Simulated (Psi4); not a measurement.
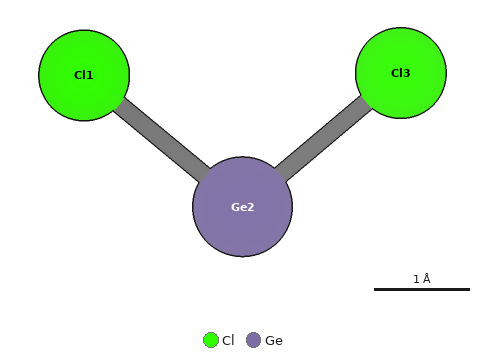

The input geometry (ball-and-stick view, seen on its broad side; atoms are numbered from 1 in the order of the input). Sticks mark near contacts.

# Geometry relaxation of GeCl2 (part 1 of 3)

The run: geometry relaxation of GeCl2, SMILES Cl[Ge]Cl. Method and program: PBE0/def2-SVPD, RKS (Psi4 1.11).

The geometry comes from this level: PBE0-D4/def2-TZVP.

### Input file (calc.dat)
```
memory 1.6 GB

molecule {
  Cl
  Ge 1 2.181625
  Cl 2 2.18156 1 99.98869
  units angstrom
  symmetry c1
}

set basis def2-SVPD

opt('pbe0')
print_variables()
```

Run on 1 thread of Intel Xeon (Sapphire Rapids), 64 GiB of memory available, shared host.

Command:
```bash
psi4 -n 1 calc.dat calc.out
```

### What the program printed
```
Psi4 1.11 release

gradient() will perform analytic gradient computation.

   => Loading Basis Set <=

    Name: DEF2-SVPD
    Role: ORBITAL
    Keyword: BASIS

         ---------------------------------------------------------
                                   SCF
                              RKS Reference
                        1 Threads,   1525 MiB Core
         ---------------------------------------------------------

  ==> Geometry <==

    Molecular point group: c1
    Full point group: Cs

    Geometry (in Angstrom), charge = 0, multiplicity = 1:

       Center              X                  Y                   Z               Mass
    ------------   -----------------  -----------------  -----------------  -----------------
         CL          -0.522249974772     1.743301593874     0.000000000000    34.968852682000
         GE          -0.522249974772    -0.438323406126     0.000000000000    73.921177761000
         CL           1.626241963638    -0.816723226671     0.000000000000    34.968852682000

  Running in c1 symmetry.

  Rotational constants: A =      0.23849  B =      0.08632  C =      0.06338 [cm^-1]
  Rotational constants: A =   7149.72295  B =   2587.75148  C =   1900.05183 [MHz]
  Nuclear repulsion =  309.669421172529894

  Charge       = 0
  Multiplicity = 1
  Electrons    = 66
  Nalpha       = 33
  Nbeta        = 33

  ==> Algorithm <==

  SCF Algorithm Type is DF.
  DIIS enabled.
  MOM disabled.
  Fractional occupation disabled.
  Guess Type is SAD.
  Energy threshold   = 1.00e-08
  Density threshold  = 1.00e-08
  Integral threshold = 1.00e-12

  ==> Primary Basis <==

  Basis Set: DEF2-SVPD
    Blend: DEF2-SVPD
    Number of shells: 36
    Number of basis functions: 92
    Number of Cartesian functions: 100
    Spherical Harmonics?: true
    Max angular momentum: 2

  ==> DFT Potential <==

   => LibXC <=

    Version 7.1.2

   => Composite Functional: PBE0 <=

    PBE0 Hyb-GGA Exchange-Correlation Functional

    Deriv               =              1
    GGA                 =           TRUE
    Meta                =          FALSE

    Exchange Hybrid     =           TRUE
    MP2 Hybrid          =          FALSE

   => Exchange Functionals <=

    0.7500   Perdew, Burke & Ernzerhof

   => Exact (HF) Exchange <=

    0.2500               HF

   => Correlation Functionals <=

    1.0000   Perdew, Burke & Ernzerhof

   => LibXC Density Thresholds  <==

    XC_HYB_GGA_XC_PBEH:  1.00E-15

   => Molecular Quadrature <=

    Radial Scheme          =       TREUTLER
    Pruning Scheme         =           NONE
    Nuclear Scheme         =       TREUTLER

    Blocking Scheme        =         OCTREE
    BS radius alpha        =              1
    Pruning alpha          =              1
    Radial Points          =             75
    Spherical Points       =            302
    Total Points           =          65005
    Total Blocks           =            572
    Max Points             =            256
    Max Functions          =             90
    Weights Tolerance      =       1.00E-15

   => Loading Basis Set <=

    Name: (DEF2-SVPD AUX)
    Role: JKFIT
    Keyword: DF_BASIS_SCF

  ==> Integral Setup <==

  DFHelper Memory: AOs need 0.036 GiB; user supplied 0.983 GiB.
  SCF_SUBTYPE=INCORE selected. In-core MEM_DF algorithm will be used.
  Using in-core AOs.

  ==> MemDFJK: Density-Fitted J/K Matrices <==

    J tasked:                   Yes
    K tasked:                   Yes
    wK tasked:                   No
    Memory [MiB]:              1006
    Algorithm:                 Core
    Schwarz Cutoff:           1E-12
    Mask sparsity (%):       2.1503
    Fitting Condition:        1E-10

   => Auxiliary Basis Set <=

  Basis Set: (DEF2-SVPD AUX)
    Blend: DEF2-UNIVERSAL-JKFIT
    Number of shells: 136
    Number of basis functions: 522
    Number of Cartesian functions: 681
    Spherical Harmonics?: true
    Max angular momentum: 5

  Cached 100.0% of DFT collocation blocks in 0.134 [GiB].

  Minimum eigenvalue in the overlap matrix is 3.7639705683E-03.
  Reciprocal condition number of the overlap matrix is 6.9336564198E-04.
    Using symmetric orthogonalization.

  ==> Pre-Iterations <==

  SCF Guess: Superposition of Atomic Densities via on-the-fly atomic UHF (no occupation information).

   -------------------------
    Irrep   Nso     Nmo
   -------------------------
     A         92      92
   -------------------------
    Total      92      92
   -------------------------

  ==> Iterations <==

                           Total Energy        Delta E     RMS |[F,P]|

   @DF-RKS iter SAD: -2992.80003800231862   -2.99280e+03   0.00000e+00
   @DF-RKS iter   1: -2995.17366092940938   -2.37362e+00   2.52595e-02 ADIIS/DIIS
   @DF-RKS iter   2: -2993.85529786234565    1.31836e+00   4.25054e-02 ADIIS/DIIS
   @DF-RKS iter   3: -2996.38099086543161   -2.52569e+00   2.47304e-03 ADIIS/DIIS
   @DF-RKS iter   4: -2996.39108535931246   -1.00945e-02   1.36935e-04 ADIIS/DIIS
   @DF-RKS iter   5: -2996.39114618894610   -6.08296e-05   6.59482e-05 DIIS
   @DF-RKS iter   6: -2996.39116779558208   -2.16066e-05   1.60381e-05 DIIS
   @DF-RKS iter   7: -2996.39116933467494   -1.53909e-06   4.56774e-06 DIIS
   @DF-RKS iter   8: -2996.39116944053512   -1.05860e-07   4.82707e-07 DIIS
   @DF-RKS iter   9: -2996.39116944132820   -7.93079e-10   4.05927e-08 DIIS
   @DF-RKS iter  10: -2996.39116944133366   -5.45697e-12   1.07887e-08 DIIS
   @DF-RKS iter  11: -2996.39116944133639   -2.72848e-12   2.91759e-09 DIIS
  Energy and wave function converged.

  ==> Post-Iterations <==

   Electrons on quadrature grid:
      Ntotal   =   65.9999959278 ; deviation = -4.072e-06

    Orbital Energies [Eh]
    ---------------------

    Doubly Occupied:

       1A   -399.131055     2A   -101.695262     3A   -101.695250
       4A    -49.971179     5A    -44.466106     6A    -44.464781
       7A    -44.464067     8A     -9.544345     9A     -9.544329
      10A     -7.282358    11A     -7.282347    12A     -7.278529
      13A     -7.278517    14A     -7.276839    15A     -7.276829
      16A     -6.354835    17A     -4.513751    18A     -4.509905
      19A     -4.506889    20A     -1.308419    21A     -1.306928
      22A     -1.304315    23A     -1.304287    24A     -1.301090
      25A     -0.862858    26A     -0.837243    27A     -0.542744
      28A     -0.415314    29A     -0.379162    30A     -0.374433
      31A     -0.348658    32A     -0.334221    33A     -0.303316

    Virtual:

      34A     -0.117128    35A     -0.018492    36A     -0.018324
      37A      0.023728    38A      0.076361    39A      0.076507
      40A      0.078581    41A      0.082092    42A      0.096533
      43A      0.112877    44A      0.113184    45A      0.126176
      46A      0.135114    47A      0.155841    48A      0.167111
      49A      0.179551    50A      0.197264    51A      0.220119
      52A      0.240997    53A      0.271737    54A      0.283303
      55A      0.291879    56A      0.307817    57A      0.309733
      58A      0.310377    59A      0.323570    60A      0.375302
      61A      0.385887    62A      0.425559    63A      0.541503
      64A      0.551218    65A      0.559073    66A      0.559768
      67A      0.584170    68A      0.603299    69A      0.668271
      70A      0.816625    71A      0.831150    72A      0.953671
      73A      0.965900    74A      0.979441    75A      0.981091
      76A      0.983043    77A      0.993430    78A      1.019412
      79A      1.040197    80A      1.053700    81A      1.059365
      82A      1.077646    83A      1.110659    84A      1.153032
      85A      1.165221    86A      1.441377    87A      1.450833
      88A      2.454176    89A      2.463075    90A      2.466431
      91A      2.524895    92A      2.583377

    Final Occupation by Irrep:
              A
    DOCC [    33 ]
    NA   [    33 ]
    NB   [    33 ]

  @DF-RKS Final Energy: -2996.39116944133639

   => Energetics <=

    Nuclear Repulsion Energy =            309.6694211725298942
    One-Electron Energy =               -4781.6732236002899299
    Two-Electron Energy =                1577.4697191930943063
    DFT Exchange-Correlation Energy =    -101.8570862066704166
    Empirical Dispersion Energy =           0.0000000000000000
    VV10 Nonlocal Energy =                  0.0000000000000000
    Total Energy =                      -2996.3911694413359328

Computation Completed

Properties will be evaluated at   0.000000,   0.000000,   0.000000 [a0]

Properties computed using the SCF density matrix

 Multipole Moments:

 ------------------------------------------------------------------------------------
     Multipole            Electronic (a.u.)      Nuclear  (a.u.)        Total (a.u.)
 ------------------------------------------------------------------------------------

 L = 1.  Multiply by 2.5417464519 to convert [e a0] to [Debye]
 Dipole X            :         -4.4948922            3.8850211           -0.6098711
 Dipole Y            :         -3.7727231            3.2606908           -0.5120323
 Dipole Z            :          0.0000000            0.0000000            0.0000000
 Magnitude           :                                                    0.7963164

 ------------------------------------------------------------------------------------

	total time  =          3 seconds =       0.05 minutes

         ------------------------------------------------------------
                                   SCF GRAD
         ------------------------------------------------------------

  ==> Geometry <==

    Molecular point group: c1
    Full point group: Cs

    Geometry (in Angstrom), charge = 0, multiplicity = 1:

       Center              X                  Y                   Z               Mass
    ------------   -----------------  -----------------  -----------------  -----------------
         CL          -0.522249974772     1.743301593874     0.000000000000    34.968852682000
         GE          -0.522249974772    -0.438323406126     0.000000000000    73.921177761000
         CL           1.626241963638    -0.816723226671     0.000000000000    34.968852682000

  Nuclear repulsion =  309.669421172529894

  ==> Basis Set <==

  Basis Set: DEF2-SVPD
    Blend: DEF2-SVPD
    Number of shells: 36
    Number of basis functions: 92
    Number of Cartesian functions: 100
    Spherical Harmonics?: true
    Max angular momentum: 2

  ==> DFJKGrad: Density-Fitted SCF Gradients <==

    Gradient:                    1
    J tasked:                  Yes
    K tasked:                  Yes
    wK tasked:                  No
    Integrals threads:           1
    Memory [MiB]:             1144
    Schwarz Cutoff:          1E-12
    Fitting Condition:       1E-10

   => Auxiliary Basis Set <=

  Basis Set: (DEF2-SVPD AUX)
    Blend: DEF2-UNIVERSAL-JKFIT
    Number of shells: 136
    Number of basis functions: 522
    Number of Cartesian functions: 681
    Spherical Harmonics?: true
    Max angular momentum: 5

   => Molecular Quadrature <=

    Radial Scheme          =       TREUTLER
    Pruning Scheme         =           NONE
    Nuclear Scheme         =       TREUTLER

    Blocking Scheme        =         OCTREE
    BS radius alpha        =              1
    Pruning alpha          =              1
    Radial Points          =             75
    Spherical Points       =            302
    Total Points           =          65005
    Total Blocks           =            572
    Max Points             =            256
    Max Functions          =             90
    Weights Tolerance      =       1.00E-15

  -Total Gradient:
     Atom            X                  Y                   Z
    ------   -----------------  -----------------  -----------------
       1        0.000077237366    -0.007234095176    -0.000000000000
       2        0.007181218521     0.006010163462    -0.000000000000
       3       -0.007127836721     0.001333687470     0.000000000000

	total time  =          1 seconds =       0.02 minutes

    			-----------------------------------------

    			 OPTKING 3.0: for geometry optimizations

    			        with contributions from

    			-----------------------------------------

	                            ===> Fragment 1 <==

	 Z (Atomic Numbers)          Masses                          Geom
	      17.000000            34.968853         -0.98690942  3.29436257  0.00000000
	      32.000000            73.921178         -0.98690942 -0.82831119  0.00000000
	      17.000000            34.968853          3.07315193 -1.54338322  0.00000000

	 - Coordinate -           - BOHR/RAD -       - ANG/DEG -
	 R(1,2)           =         4.122674           2.181625
	 R(2,3)           =         4.122551           2.181560
	 B(1,2,3)         =         1.745132          99.988690

	        --- Internal Coordinate Step in ANG or DEG, aJ/ANG or AJ/DEG ---
	-------------------------------------------------------------------------------
	           Coordinate      Previous         Force          Change          New
	           ----------      --------        ------          ------        ------
	               R(1,2)       2.18162        0.05990        0.01920       2.20082
	               R(2,3)       2.18156        0.06004        0.01924       2.20080
	             B(1,2,3)      99.98869        0.00001        0.03170     100.02039
	-------------------------------------------------------------------------------

	                                 ==> Convergence Check <==

	Measures of convergence in internal coordinates in au.

	Criteria marked as inactive (o), active & met (*), and active & unmet ( ).

	----------------------------------------------------------------------------------------------~
	   Step    Total Energy     Delta E     Max Force     RMS Force      Max Disp      RMS Disp   ~
	----------------------------------------------------------------------------------------------~
	  Convergence Criteria     1.00e-06 *    3.00e-04 *             o    1.20e-03 *             o~
	----------------------------------------------------------------------------------------------~
	     1   -2996.39116944   -3.00e+03      7.29e-03      5.94e-03 o    3.64e-02      2.97e-02 o  ~
	----------------------------------------------------------------------------------------------

Next Geometry in Ang
	Fragment 1 (Ang)

	   Cl  -0.5289289217   1.7574140705   0.0000000000
	   Ge  -0.5283296404  -0.4434068453   0.0000000000
	   Cl   1.6390005763  -0.8257522642   0.0000000000

    Structure for next step:
    Molecular point group: c1
    Full point group: Cs

    Geometry (in Angstrom), charge = 0, multiplicity = 1:

    CL
    GE            1    2.200821
    CL            2    2.200797      1  100.020386

gradient() will perform analytic gradient computation.

  ==> Geometry <==

    Molecular point group: c1
    Full point group: Cs

    Geometry (in Angstrom), charge = 0, multiplicity = 1:

       Center              X                  Y                   Z               Mass
    ------------   -----------------  -----------------  -----------------  -----------------
         CL          -0.526803808835     1.758934014514     0.000000000000    34.968852682000
         GE          -0.526803808835    -0.441886982893     0.000000000000    73.921177761000
         CL           1.640422215255    -0.824822549385     0.000000000000    34.968852682000

  Running in c1 symmetry.

  Rotational constants: A =      0.23450  B =      0.08478  C =      0.06227 [cm^-1]
  Rotational constants: A =   7030.04458  B =   2541.57835  C =   1866.70633 [MHz]
  Nuclear repulsion =  306.954984308002395

  Charge       = 0
  Multiplicity = 1
  Electrons    = 66
  Nalpha       = 33
  Nbeta        = 33

  ==> Algorithm <==

  SCF Algorithm Type is DF.
  DIIS enabled.
  MOM disabled.
  Fractional occupation disabled.
  Guess Type is READ.
  Energy threshold   = 1.00e-08
  Density threshold  = 1.00e-08
  Integral threshold = 1.00e-12

   => Molecular Quadrature <=

    Radial Scheme          =       TREUTLER
    Pruning Scheme         =           NONE
    Nuclear Scheme         =       TREUTLER

    Blocking Scheme        =         OCTREE
    BS radius alpha        =              1
    Pruning alpha          =              1
    Radial Points          =             75
    Spherical Points       =            302
    Total Points           =          65021
    Total Blocks           =            570
    Max Points             =            254
    Max Functions          =             90
    Weights Tolerance      =       1.00E-15

   => Loading Basis Set <=

    Name: DEF2-SVPD
    Role: ORBITAL
    Keyword: BASIS

  Reading orbitals from file scr/calc.default.21677.180.npy, no projection.

  ==> MemDFJK: Density-Fitted J/K Matrices <==

    J tasked:                   Yes
    K tasked:                   Yes
    wK tasked:                   No
    Memory [MiB]:              1007
    Algorithm:                 Core
    Schwarz Cutoff:           1E-12
    Mask sparsity (%):       2.1503
    Fitting Condition:        1E-10

   => Auxiliary Basis Set <=

  Basis Set: (DEF2-SVPD AUX)
    Blend: DEF2-UNIVERSAL-JKFIT
    Number of shells: 136
    Number of basis functions: 522
    Number of Cartesian functions: 681
    Spherical Harmonics?: true
    Max angular momentum: 5

  Cached 100.0% of DFT collocation blocks in 0.134 [GiB].

  Minimum eigenvalue in the overlap matrix is 3.8761220653E-03.
  Reciprocal condition number of the overlap matrix is 7.1755711704E-04.
    Using symmetric orthogonalization.

  ==> Pre-Iterations <==

  SCF Guess: Orbitals guess was supplied from a previous computation.

   -------------------------------------------------------
    Irrep   Nso     Nmo     Nalpha   Nbeta   Ndocc  Nsocc
   -------------------------------------------------------
     A         92      92      33      33      33       0
   -------------------------------------------------------
    Total      92      92      33      33      33       0
   -------------------------------------------------------
```

The Psi4 run behind this (3 atoms in its input) took 14 s of wall time on one thread of Intel Xeon Platinum 8488C (Sapphire Rapids). The machine was shared, so the time is rough.
